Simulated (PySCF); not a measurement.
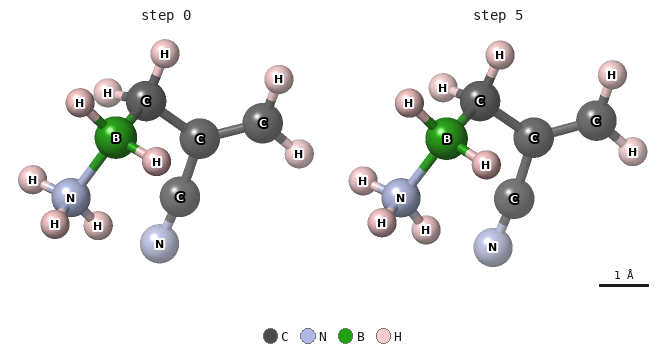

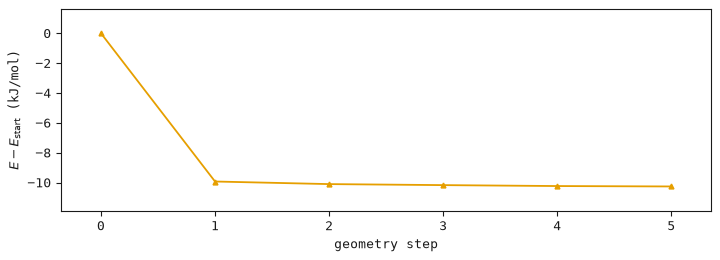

First and last geometry of a relaxation of C4H9BN2, with the history of the run. The picture is a ball-and-stick view, seen at a tilt.

The start comes from GFN2-xTB.

Computed with PySCF 2.14.0, density-fitted response routines, PBE0-D3(BJ)/def2-SVP geometry optimisation, gas phase. 

Read the history and describe the run.

Answer. It converged. The energy falls by 10.3 kJ/mol in 5 geometry steps. The atom that moves furthest after the best rigid fit is an H atom (0.16 Å). Largest moves by element: H 0.16 Å, N 0.15 Å, C 0.11 Å, B 0.04 Å. Some distances before and after: B–H 1.190 → 1.226 Å, C–C 1.411 → 1.438 Å, C–H 1.077 → 1.093 Å, B–C 1.647 → 1.632 Å. Bond angles that change, for instance: B–N–H 109.1° → 112.7°, C–B–N 106.5° → 109.7°, C–C–B 112.6° → 114.9°.

Run time: the PBE0-D3(BJ)/def2-SVP geometry optimisation behind this (16 atoms in its input) took 2.3 min of wall time on one thread (processor not recorded).
